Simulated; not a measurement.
## Decaying states in the gap of Ca2BrClF2

Wanted: the relaxed cell of Ca2BrClF2, its band edges and its decay constants. It is built by putting Br for part of the Cl in the CaClF structure of space group P4/nmm, with the volume rescaled by atomic radii. The parent structure comes from the Materials Project.

Main program and level: unnamed code; PBE DFT, plane waves, PAW files, in the first sound run; inputs show where later runs differ.

The structure was built from a prototype and need not be the compound's stable phase.

**1. Set-up**

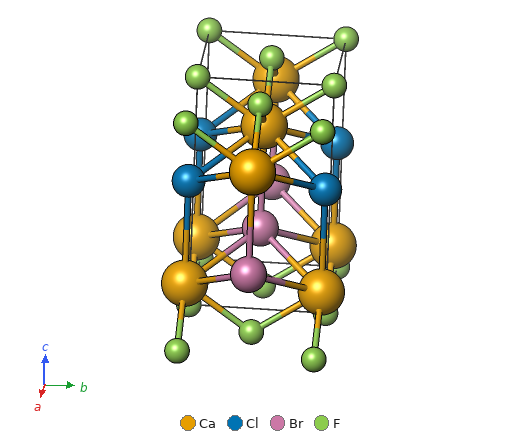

The cell as given, slightly off an axis (calcium orange, chlorine blue, bromine pink, fluorine green). 2×1×1 cells are drawn. Some periodic images of atoms are drawn too.

**2. Cell and atoms at rest**

The substituted atoms don't fit the parent's cell, so cell and atoms relax together. A small smearing keeps the run stable in case the gap closes on the way.

input.yaml reads:

```yaml
crystal:
  lattice:
    - [3.9339183781, 0.0, 0.0]
    - [0.0, 3.9339183781, 0.0]
    - [0.0, 0.0, 6.944033113]
  atoms:
    - { symbol: Ca, position: [0.0, 0.5, 0.80483219] }
    - { symbol: Ca, position: [0.5, 0.0, 0.19516781] }
    - { symbol: Cl, position: [0.5, 0.0, 0.64509582] }
    - { symbol: Br, position: [0.0, 0.5, 0.35490418] }
    - { symbol: F, position: [0.5, 0.5, 0.0] }
    - { symbol: F, position: [0.0, 0.0, 0.0] }
kpoints:
  mp_grid: { grid: [6, 6, 4] }
scf:
  occupations: { method: gaussian, width: 0.03 }
hamiltonian:
  xc: pbe
output:
  forces: true
  stress: true
relax:
  f_tol: 0.02
  max_steps: 60
  cell: {}
```

The run is started by

```bash
$ dft run input.yaml --threads 2 --pin off --max-ram 4096MiB --backend cpu --events-out ev --progress --plain --runs-dir out
```

Numbers of over 12 decimals in the logs are rounded to 6 here.

The program printed:

```text
Engine: dft, x86_64-unknown-linux-gnu
Pseudopotentials: kind: paw
Pseudopotential: Ca, paw, valence charge 10, recommended cutoff 420 eV (normal), Ca.paw
Pseudopotential: Cl, paw, valence charge 7, recommended cutoff 420 eV (normal), Cl.paw
Pseudopotential: Br, paw, valence charge 7, recommended cutoff 420 eV (normal), Br.paw
Pseudopotential: F, paw, valence charge 7, recommended cutoff 420 eV (normal), F.paw
Functional definition: PBE
  parameter kappa = 0.804
  parameter beta = 0.066725
  exchange = pbe_x(kappa = kappa, mu = beta*pi^2/3)
  correlation = pbe_c(beta = beta)
Crystal: 6 atoms, lattice volume = 107.464 Å³
Basis set: ecut = 420 eV, 2127 PW (Γ), exchange–correlation on 54×54×96 points (8 copies of the dense FFT grid, shifted against one another)
Bands: 30, of which v1, the nominal top of the filled ones, is band 24 counted from 1 (23 counted from 0)
Symmetry: 8 space group operations
Space group: P4mm (ITA 99), of the structure as read, at distance tolerance 4.8e-5 Å
k-points: 30 of 144 (time reversal used)
Non-local potential: Ca, projectors of the file, l = 0: 3, l = 1: 2, l = 2: 2
Non-local potential: Cl, projectors of the file, l = 0: 2, l = 1: 2, l = 2: 2
Non-local potential: Br, projectors of the file, l = 0: 2, l = 1: 2, l = 2: 2
Non-local potential: F, projectors of the file, l = 0: 2, l = 1: 2, l = 2: 1
PAW form: soft (Blöchl's): semilocal exchange-correlation on the pseudo side does not see the compensation charge
PAW one-centre angular grid: Ca, 110 points (default); XC on 64 Gauss nodes
PAW one-centre angular grid: Cl, 110 points (default); XC on 64 Gauss nodes
PAW one-centre angular grid: Br, 110 points (default); XC on 64 Gauss nodes
PAW one-centre angular grid: F, 110 points (default); XC on 64 Gauss nodes
Initial density: superposition of atomic densities (neutral atoms: chi_scale 0, normalization atom), corrected by the library's trained network
Initial wavefunctions: pseudopotential atomic-orbital guess
Functional: x = pbe(κ = 0.804, μ = 0.219515), c = pbe(β = 0.066725)
SCF iter   1: F=—  HF=-9125.853951 eV  |F-HF|=—  |Δ(HF+E_count)|=         —  Δρ=8.41e-4  dr2=9.69e-4  ethr=1.77e-3  ⟨swp⟩=9.1  Hψ=5007  notcnv=0
preconditioner: auto → Resta (q_TF=auto, 2.385 Å⁻¹)  ε∞=3.1  [insulator: Δε(μ)=5.177 eV  Ē_g=16.311 eV  σ=0.030 eV  W_gap=1.00  n_scr=20 (ndim 8)  ℏωp=23.8 eV  f_vac=0.000  D(μ)=0.00/eV (n_scr^D=0)  ε∞_Penn≈3.1]
SCF iter   2: F=—  HF=-9125.854530 eV  |F-HF|=—  |Δ(HF+E_count)|=   5.79e-4  Δρ=5.27e-4  dr2=3.22e-4  ethr=2.02e-6  ⟨swp⟩=3.0  Hψ=2139  notcnv=0  defer=18
SCF iter   3: F=—  HF=-9125.854751 eV  |F-HF|=—  |Δ(HF+E_count)|=   2.20e-4  Δρ=4.06e-4  dr2=1.10e-4  ethr=6.71e-7  ⟨swp⟩=2.0  Hψ=1512  notcnv=0  defer=18
SCF iter   4: F=—  HF=-9125.854733 eV  |F-HF|=—  |Δ(HF+E_count)|=   1.76e-5  Δρ=7.72e-5  dr2=7.56e-6  ethr=2.30e-7  ⟨swp⟩=2.1  Hψ=1436  notcnv=0  defer=18
SCF iter   5: F=—  HF=-9125.854797 eV  |F-HF|=—  |Δ(HF+E_count)|=   6.40e-5  Δρ=3.63e-5  dr2=1.26e-6  ethr=1.57e-8  ⟨swp⟩=2.0  Hψ=1422  notcnv=0  defer=18
SCF iter   6: F=-9125.854797 eV  HF=-9125.854797 eV  |F-HF|=4.85e-8  |Δ(HF+E_count)|=   1.94e-7  Δρ=8.67e-6  dr2=5.95e-8  ethr=2.08e-10  ⟨swp⟩=3.7  Hψ=3678  notcnv=0
SCF 1 converged in 6 iterations: F = -9125.854797 eV  dr2 = 5.95e-8
  greatest PAW one-centre occupation: 0.995 electrons in one spin orbital (limit 2), on the Ca atom at site 1 (counted from 0), in its partial waves of l = 0
relax step   1: F+E_penalty+E_count = -9125.85479721 eV  Δ(F+E_penalty+E_count) = +0.000e0 eV  max|allowed force component| = 4.983e-1 eV/Å  Δτ_max = 0.0000 Å  P = +1.973 GPa  Ω = 107.464 Å³  (6 SCF iters, dr2 threshold 1.00e-7 eV, accepted)
Crystal: 6 atoms, lattice volume = 113.750 Å³
Basis set: ecut = 420 eV, 2215 PW (Γ), exchange–correlation on 54×54×96 points (8 copies of the dense FFT grid, shifted against one another)
Initial density: handed on by an earlier stage of this run
Initial wavefunctions: those handed on with the density
iter 1 solved again at ethr=5.54e-4 eV; its pass at ethr=3.10e-3 eV (dr2=2.66e-1 eV) is discarded
SCF iter   1: F=—  HF=-9125.994478 eV  |F-HF|=—  |Δ(HF+E_count)|=         —  Δρ=1.31e-2  dr2=2.68e-1  ethr=5.54e-4  ⟨swp⟩=1.0  Hψ=5285  notcnv=0
preconditioner: auto → Resta (q_TF=auto, 2.363 Å⁻¹)  ε∞=3.0  [insulator: Δε(μ)=5.247 eV  Ē_g=16.364 eV  σ=0.030 eV  W_gap=1.00  n_scr=20 (ndim 8)  ℏωp=23.1 eV  f_vac=0.001  D(μ)=0.00/eV (n_scr^D=0)  ε∞_Penn≈3.0]
SCF iter   2: F=—  HF=-9125.913883 eV  |F-HF|=—  |Δ(HF+E_count)|=   8.06e-2  Δρ=5.62e-3  dr2=4.06e-2  ethr=5.54e-4  ⟨swp⟩=2.2  Hψ=1683  notcnv=0
SCF iter   3: F=—  HF=-9125.902078 eV  |F-HF|=—  |Δ(HF+E_count)|=   1.18e-2  Δρ=2.23e-3  dr2=5.69e-3  ethr=8.46e-5  ⟨swp⟩=2.9  Hψ=1763  notcnv=0  defer=45
SCF iter   4: F=—  HF=-9125.900795 eV  |F-HF|=—  |Δ(HF+E_count)|=   1.28e-3  Δρ=9.59e-4  dr2=7.42e-4  ethr=1.19e-5  ⟨swp⟩=2.1  Hψ=1384  notcnv=0  defer=45
SCF iter   5: F=—  HF=-9125.900694 eV  |F-HF|=—  |Δ(HF+E_count)|=   1.01e-4  Δρ=2.00e-4  dr2=2.82e-5  ethr=1.55e-6  ⟨swp⟩=2.2  Hψ=1401  notcnv=0  defer=45
SCF iter   6: F=—  HF=-9125.900650 eV  |F-HF|=—  |Δ(HF+E_count)|=   4.36e-5  Δρ=3.58e-5  dr2=1.17e-6  ethr=5.86e-8  ⟨swp⟩=2.0  Hψ=1431  notcnv=0  defer=45
SCF iter   7: F=-9125.900651 eV  HF=-9125.900651 eV  |F-HF|=3.56e-8  |Δ(HF+E_count)|=   1.06e-6  Δρ=8.10e-6  dr2=7.09e-8  ethr=1.25e-9  ⟨swp⟩=5.0  Hψ=3128  notcnv=0
SCF 2 converged in 7 iterations: F = -9125.900651 eV  dr2 = 7.09e-8
  greatest PAW one-centre occupation: 0.995 electrons in one spin orbital (limit 2), on the Ca atom at site 0 (counted from 0), in its partial waves of l = 0
relax step   2: F+E_penalty+E_count = -9125.90065139 eV  Δ(F+E_penalty+E_count) = -4.585e-2 eV  max|allowed force component| = 3.894e-1 eV/Å  Δτ_max = 0.1267 Å  P = -0.746 GPa  Ω = 113.750 Å³  energy of the carried Pulay correction = -8.445e-3 eV  (7 SCF iters, dr2 threshold 6.00e-7 eV, accepted)
Crystal: 6 atoms, lattice volume = 112.729 Å³
Basis set: ecut = 420 eV, 2199 PW (Γ), exchange–correlation on 54×54×96 points (8 copies of the dense FFT grid, shifted against one another)
iter 1 solved again at ethr=1.61e-5 eV; its pass at ethr=3.10e-3 eV (dr2=7.74e-3 eV) is discarded
SCF iter   1: F=—  HF=-9125.935419 eV  |F-HF|=—  |Δ(HF+E_count)|=         —  Δρ=2.80e-3  dr2=7.75e-3  ethr=1.61e-5  ⟨swp⟩=2.0  Hψ=5094  notcnv=0
preconditioner: auto → Resta (q_TF=auto, 2.366 Å⁻¹)  ε∞=3.0  [insulator: Δε(μ)=5.276 eV  Ē_g=16.219 eV  σ=0.030 eV  W_gap=1.00  n_scr=20 (ndim 8)  ℏωp=23.2 eV  f_vac=0.000  D(μ)=0.00/eV (n_scr^D=0)  ε∞_Penn≈3.0]
[...]
relax step  10: F+E_penalty+E_count = -9125.99076376 eV  Δ(F+E_penalty+E_count) = +1.964e-4 eV  max|allowed force component| = 7.803e-2 eV/Å  Δτ_max = 0.0841 Å  P = +0.224 GPa  Ω = 118.626 Å³  energy of the carried Pulay correction = -6.585e-3 eV  (7 SCF iters, dr2 threshold 1.90e-7 eV, accepted)
relax step  11: F+E_penalty+E_count = -9125.99057185 eV  Δ(F+E_penalty+E_count) = +1.919e-4 eV  max|allowed force component| = 7.916e-2 eV/Å  Δτ_max = 0.0150 Å  P = -0.008 GPa  Ω = 119.151 Å³  energy of the carried Pulay correction = -7.548e-3 eV  (5 SCF iters, dr2 threshold 3.81e-7 eV, accepted)
relax step  12: F+E_penalty+E_count = -9125.99234835 eV  Δ(F+E_penalty+E_count) = -1.776e-3 eV  max|allowed force component| = 5.181e-3 eV/Å  Δτ_max = 0.0132 Å  P = -0.007 GPa  Ω = 118.624 Å³  energy of the carried Pulay correction = -6.579e-3 eV  (5 SCF iters, dr2 threshold 3.92e-7 eV, accepted)
relax step  13: F+E_penalty+E_count = -9126.00442816 eV  Δ(F+E_penalty+E_count) = -1.208e-2 eV  max|allowed force component| = 5.859e-3 eV/Å  Δτ_max = 0.0000 Å  P = +0.084 GPa  Ω = 118.624 Å³  stress off target by 3.39e-1 GPa  SCF on the basis re-selected at this cell (its energy is not comparable with the rows above)  (6 SCF iters)
relax step  14: F+E_penalty+E_count = -9126.00636074 eV  Δ(F+E_penalty+E_count) = -1.933e-3 eV  max|allowed force component| = 1.355e-2 eV/Å  Δτ_max = 0.0352 Å  P = +0.155 GPa  Ω = 120.209 Å³  energy of the carried Pulay correction = -2.070e-3 eV  (6 SCF iters, dr2 threshold 2.87e-7 eV, accepted)
relax step  15: F+E_penalty+E_count = -9126.00452911 eV  Δ(F+E_penalty+E_count) = +1.832e-3 eV  max|allowed force component| = 1.985e-2 eV/Å  Δτ_max = 0.0312 Å  P = +0.044 GPa  Ω = 121.913 Å³  energy of the carried Pulay correction = -4.614e-3 eV  (7 SCF iters, dr2 threshold 6.52e-8 eV, accepted)
relax step  16: F+E_penalty+E_count = -9126.00481223 eV  Δ(F+E_penalty+E_count) = -2.831e-4 eV  max|allowed force component| = 5.566e-3 eV/Å  Δτ_max = 0.0059 Å  P = -0.001 GPa  Ω = 121.802 Å³  energy of the carried Pulay correction = -4.438e-3 eV  (6 SCF iters, dr2 threshold 1.45e-8 eV, accepted)
relax step  17: F+E_penalty+E_count = -9126.01134073 eV  Δ(F+E_penalty+E_count) = -6.529e-3 eV  max|allowed force component| = 5.529e-3 eV/Å  Δτ_max = 0.0000 Å  P = +0.041 GPa  Ω = 121.802 Å³  stress off target by 1.55e-1 GPa  SCF on the basis re-selected at this cell (its energy is not comparable with the rows above)  (6 SCF iters)
relax step  18: F+E_penalty+E_count = -9126.01110040 eV  Δ(F+E_penalty+E_count) = +2.403e-4 eV  max|allowed force component| = 7.951e-3 eV/Å  Δτ_max = 0.0145 Å  P = +0.006 GPa  Ω = 122.671 Å³  energy of the carried Pulay correction = -1.087e-3 eV  (6 SCF iters, dr2 threshold 5.97e-8 eV, accepted)
relax step  19: F+E_penalty+E_count = -9126.01000048 eV  Δ(F+E_penalty+E_count) = +1.100e-3 eV  max|allowed force component| = 4.189e-3 eV/Å  Δτ_max = 0.0228 Å  P = +0.014 GPa  Ω = 123.734 Å³  energy of the carried Pulay correction = -2.514e-3 eV  (9 SCF iters, accepted)
relax step  20: F+E_penalty+E_count = -9126.01302063 eV  Δ(F+E_penalty+E_count) = -3.020e-3 eV  max|allowed force component| = 4.030e-3 eV/Å  Δτ_max = 0.0000 Å  P = +0.030 GPa  Ω = 123.734 Å³  stress off target by 7.95e-2 GPa  SCF on the basis re-selected at this cell (its energy is not comparable with the rows above)  (6 SCF iters)
relax step  21: F+E_penalty+E_count = -9126.01226091 eV  Δ(F+E_penalty+E_count) = +7.597e-4 eV  max|allowed force component| = 4.814e-3 eV/Å  Δτ_max = 0.0131 Å  P = +0.005 GPa  Ω = 124.542 Å³  energy of the carried Pulay correction = -9.929e-4 eV  (7 SCF iters, dr2 threshold 1.58e-8 eV, accepted)
relax step  22: F+E_penalty+E_count = -9126.01204701 eV  Δ(F+E_penalty+E_count) = +2.139e-4 eV  max|allowed force component| = 2.017e-3 eV/Å  Δτ_max = 0.0038 Å  P = -0.000 GPa  Ω = 124.717 Å³  energy of the carried Pulay correction = -1.216e-3 eV  (7 SCF iters, accepted)
iter 1 solved again at ethr=2.32e-7 eV; its pass at ethr=3.10e-3 eV (dr2=1.12e-4 eV) is discarded
SCF iter   1: F=—  HF=-9126.013368 eV  |F-HF|=—  |Δ(HF+E_count)|=         —  Δρ=6.69e-5  dr2=7.29e-7  ethr=2.32e-7  ⟨swp⟩=4.4  Hψ=8069  notcnv=0
preconditioner: auto → Resta (q_TF=auto, 2.327 Å⁻¹)  ε∞=2.8  [insulator: Δε(μ)=5.167 eV  Ē_g=16.245 eV  σ=0.030 eV  W_gap=1.00  n_scr=30 (ndim 8)  ℏωp=22.1 eV  f_vac=0.085  D(μ)=0.00/eV (n_scr^D=0)  ε∞_Penn≈2.8]
SCF iter   2: F=—  HF=-9126.013392 eV  |F-HF|=—  |Δ(HF+E_count)|=   2.40e-5  Δρ=3.07e-5  dr2=2.03e-7  ethr=1.52e-9  ⟨swp⟩=2.1  Hψ=1538  notcnv=0
SCF iter   3: F=—  HF=-9126.013396 eV  |F-HF|=—  |Δ(HF+E_count)|=   3.85e-6  Δρ=1.31e-5  dr2=2.54e-8  ethr=4.22e-10  ⟨swp⟩=2.0  Hψ=1124  notcnv=0
SCF iter   4: F=—  HF=-9126.013397 eV  |F-HF|=—  |Δ(HF+E_count)|=   6.86e-7  Δρ=5.61e-7  dr2=1.29e-10  ethr=5.29e-11  ⟨swp⟩=2.0  Hψ=1451  notcnv=0
SCF iter   5: F=-9126.013397 eV  HF=-9126.013397 eV  |F-HF|=9.09e-12  |Δ(HF+E_count)|=  1.36e-10  Δρ=1.50e-7  dr2=2.63e-11  ethr=1.00e-12  ⟨swp⟩=5.0  Hψ=3510  notcnv=0
SCF 23 converged in 5 iterations: F = -9126.013397 eV  dr2 = 2.63e-11
relax step  23: F+E_penalty+E_count = -9126.01339684 eV  Δ(F+E_penalty+E_count) = -1.350e-3 eV  max|allowed force component| = 2.080e-3 eV/Å  Δτ_max = 0.0000 Å  P = +0.006 GPa  Ω = 124.717 Å³  stress off target by 2.73e-2 GPa  SCF on the basis re-selected at this cell (its energy is not comparable with the rows above)  (5 SCF iters)
basis re-selected at this cell: Δ(F+E_penalty+E_count) = -1.350e-3 eV, ΔP = +0.006 GPa vs the last step (what re-selecting the basis moved, of the pressure what is left beyond the Pulay correction that the steps carried, after the strain that the cell walked since its last selection, with what the two solves' SCF thresholds leave and, on support functions, any second-order correction that the steps lacked; it is no m [...]
SCF converged after 5 iterations
Free energy (F): -9126.013397 eV
Harris-Foulkes:  -9126.013397 eV  (|F-HF|=9.09e-12)
Internal energy: -9126.013397 eV  (E = F + TS)
E sigma→0 (E₀):  -9126.013397 eV
Fermi energy:    6.222610 eV
--- Per-component energies (eV) ---
  E_band       = -408.935144
  E_kinetic    = 1265.757661
  E_local      = -4524.948660  (includes V_loc(G=0)·N_el)
  E_nonlocal   = 372.019360
  E_hartree    = 1762.211823
  E_xc         = -808.788656
  E_vxc        = -776.510925  (∫ρ·V_xc dr)
  E_paw        = -5023.693497  (= ΣΔE_a)
  E_vpaw       = -269.680165  (= ΣTr[D̂ρ^β])
  E_aug_tail   = 0.004196  (compensation charges beyond the density's cutoff)
  E_ewald      = -2168.575624
  E_smearing   = -0.000000  (= −TS)
  E_closure    = -0.000000  (closes the sum)
  Σ components = -9126.013397   (vs F -9126.013397, Δ=0.00e0)
--- Forces (eV/Å), atoms counted from 1 ---
  atom   1  Ca    -0.00000000     0.00000000     0.00147111
  atom   2  Ca     0.00000000    -0.00000000    -0.00207961
  atom   3  Cl     0.00000000     0.00000000    -0.00034194
  atom   4  Br    -0.00000000     0.00000000     0.00129645
  atom   5  F     -0.00000000    -0.00000000    -0.00017305
  atom   6  F      0.00000000     0.00000000    -0.00017305
  max |Σ_I F_I| component: 9.13e-8 eV/Å
--- Stress (GPa, compression-positive) ---
       -0.004458       0.000000      -0.000000
        0.000000      -0.004458       0.000000
       -0.000000       0.000000       0.027335
  P = ⅓ Tr σ = 0.0061 GPa (0.061 kbar)
--- Relaxed structure (18 steps of the walk, 18 accepted, 5 SCFs on fresh bases) ---
  F+E_penalty+E_count = -9126.01339684 eV   max|allowed force component| = 2.080e-3 eV/Å   (the final SCF, on the basis selected at the relaxed cell)
  cell:  # Å, volume = 124.7166 Å³
    - [3.841725, 0, 0]
    - [0, 3.841725, 0.0]
    - [0, 0.0, 8.450295]
  atoms:
    - { symbol: Ca, position: [0, 0.5, 0.834064] }
    - { symbol: Ca, position: [0.5, 0, 0.154468] }
    - { symbol: Cl, position: [0.5, 0, 0.692963] }
    - { symbol: Br, position: [0, 0.5, 0.325860] }
    - { symbol: F, position: [0.5, 0.5, -0.0036771] }
    - { symbol: F, position: [0, 0, -0.0036771] }
```

The job ended after 75 s (2 threads of AMD EPYC 7R43, shared host; peak memory 0.46 GiB; 2.4 min of CPU time).

The steps of the relaxation (22 of 23):

```
step  energy less that of the first step (eV)  largest force component (eV/Å)  pressure (GPa)  volume (Å³)
   1                                   0.0000                          0.4983            1.97       107.46
   2                                  -0.0459                          0.3894           -0.75       113.75
   3                                  -0.0780                          0.1584           -0.20       112.73
   4                                  -0.0919                          0.1116           -0.27       113.59
   5                                  -0.1035                          0.0264            0.24       113.97
   6                                  -0.1033                          0.0138           -0.09       114.53
   7                                  -0.1036                          0.0016            0.00       114.36
  8*                                  -0.1291                          0.0018            0.36       114.36
   9                                  -0.1362                          0.0507            0.11       116.06
  10                                  -0.1360                          0.0780            0.22       118.63
  11                                  -0.1358                          0.0792           -0.01       119.15
 13*                                  -0.1496                          0.0059            0.08       118.62
  14                                  -0.1516                          0.0136            0.15       120.21
  15                                  -0.1497                          0.0199            0.04       121.91
  16                                  -0.1500                          0.0056            0.00       121.80
 17*                                  -0.1565                          0.0055            0.04       121.80
  18                                  -0.1563                          0.0080            0.01       122.67
  19                                  -0.1552                          0.0042            0.01       123.73
 20*                                  -0.1582                          0.0040            0.03       123.73
  21                                  -0.1575                          0.0048            0.00       124.54
  22                                  -0.1573                          0.0020            0.00       124.72
 23*                                  -0.1586                          0.0021            0.01       124.72
```

Relaxation steps marked * repeat the geometry before them on a plane-wave basis chosen anew for their cell, so energy and pressure can jump there. Other such steps can lie between the rows shown.

Forces are held to the 8 operations that the run works with; a distortion that breaks them can't arise in this run.

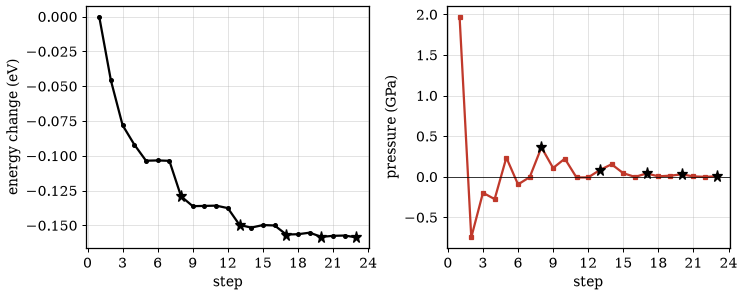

Energy and pressure along the relaxation. Stars mark steps on a basis chosen anew.

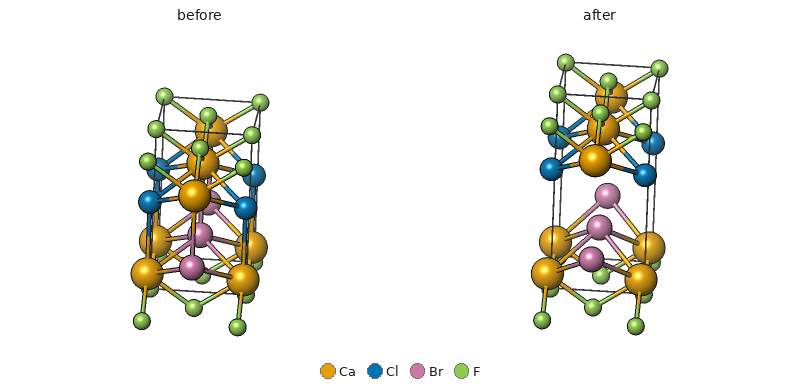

The structure before and after the relaxation, drawn at the same scale.

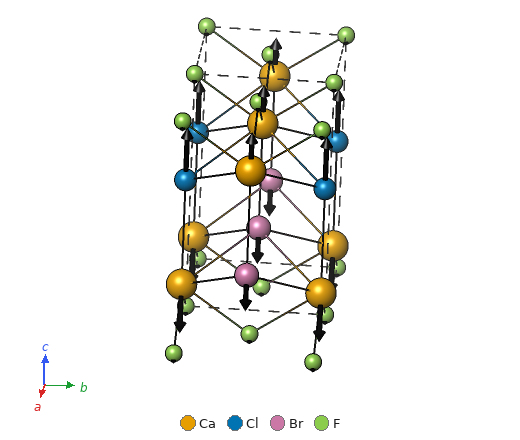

Displacements in the relaxation, exaggerated, measured against the changing cell; the longest in the cell stands for 0.40 Å. 2×1×1 cells are drawn. Some periodic images of atoms are drawn too.

```
     cell as run  before  after   change
           a (Å)   3.934  3.842   -2.3 %
           b (Å)   3.934  3.842   -2.3 %
           c (Å)   6.944  8.450  +21.7 %
volume (Å³/atom)   17.91  20.79  +16.1 %
```

The atoms that moved most (Å, as changes of fractional coordinates times the final cell):

```
atom     dx     dy      dz  length
 Cl3  0.000  0.000   0.404   0.404
 Ca2  0.000  0.000  -0.344   0.344
 Ca1  0.000  0.000   0.247   0.247
 Br4  0.000  0.000  -0.245   0.245
  F6  0.000  0.000  -0.031   0.031
  F5  0.000  0.000  -0.031   0.031
```

The relaxed structure:

```cif
data_structure
_symmetry_space_group_name_H-M 'P 1'
_symmetry_Int_Tables_number 1
_cell_length_a 3.8417
_cell_length_b 3.8417
_cell_length_c 8.4503
_cell_angle_alpha 90.000
_cell_angle_beta 90.000
_cell_angle_gamma 90.000
_cell_volume 124.72
loop_
_atom_site_label
_atom_site_type_symbol
_atom_site_fract_x
_atom_site_fract_y
_atom_site_fract_z
_atom_site_occupancy
Ca1 Ca 0.00000 0.50000 0.83406 1
Ca2 Ca 0.50000 0.00000 0.15447 1
Cl3 Cl 0.50000 0.00000 0.69296 1
Br4 Br 0.00000 0.50000 0.32586 1
F5 F 0.50000 0.50000 0.99632 1
F6 F 0.00000 0.00000 0.99632 1
```

Numbers from this step:

```yaml
free_energy: -9126.0134 eV
fermi_energy: 6.223 eV
pressure: 0.006140 GPa
```

The largest force component on a free atom ends at 0.0021 eV/Å.

(Part 1 of 3 ends here.)

[Logs are printed without paths, hosts, clocks, repeated set-up lines and the standing remarks that a program may print on its own settings, such as how far it seeks lower states.]

[Hosts, paths, dates, database ids (printed as entryN), source tags and the programs' standing remarks are cut or masked in the printed files.]
